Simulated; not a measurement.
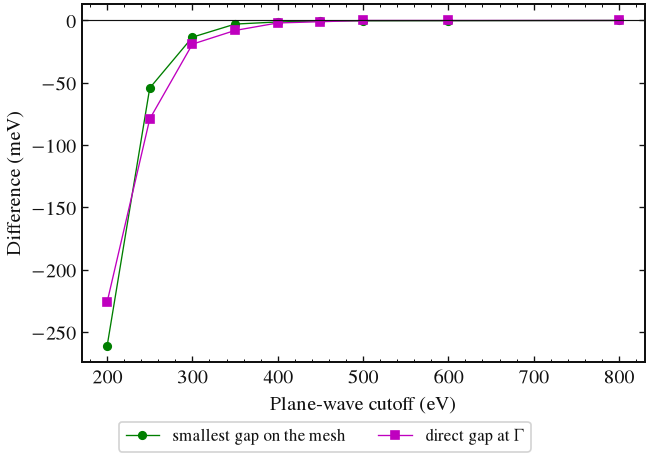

Gaps of Ta$_{3}$AsAu$_{2}$O$_{13}$, space group R3m, 19 atoms in the primitive cell (a = 10.485 Å, c = 12.428 Å (hexagonal axes)) as the plane-wave cutoff is raised, all else fixed. The plot shows differences from the last run. Method: PBE, built-in PAW, no spin polarisation, no spin-orbit coupling, 3×3×3 k mesh, Fermi-Dirac smearing of 0.05 eV.

Q: How well are these gaps converged with the plane-wave cutoff?

A: The smallest gap on the mesh starts −261 meV from the last run and stays within 10 meV of it from 350 eV on. The direct gap at Γ starts −226 meV from the last run and stays within 10 meV of it from 350 eV on.

| plane-wave cutoff | smallest gap on the mesh (eV) | direct gap at Γ (eV) |
| --- | --- | --- |
| 200 eV | 0.848 | 0.941 |
| 250 eV | 1.055 | 1.088 |
| 300 eV | 1.096 | 1.148 |
| 350 eV | 1.106 | 1.159 |
| 400 eV | 1.108 | 1.165 |
| 450 eV | 1.109 | 1.166 |
| 500 eV | 1.109 | 1.167 |
| 600 eV | 1.109 | 1.167 |
| 800 eV | 1.109 | 1.167 |

Spin-orbit coupling is left out, which matters for Au, Ta and As. LDA, GGA and most meta-GGA functionals understate gaps. The cell was built by a generator and needn't be a form met in nature.

Run times: 9 timed runs behind this took 2.8 to 16 s of wall time each (median 5.5 s), on 8 threads of Intel Xeon Platinum 8375C (Ice Lake). Launch command: `dft run input.yaml --threads 8 --pin off --max-ram 20480MiB --backend cpu --events-out ev --progress --plain --runs-dir out`. The hosts were shared, and the program was a development build.
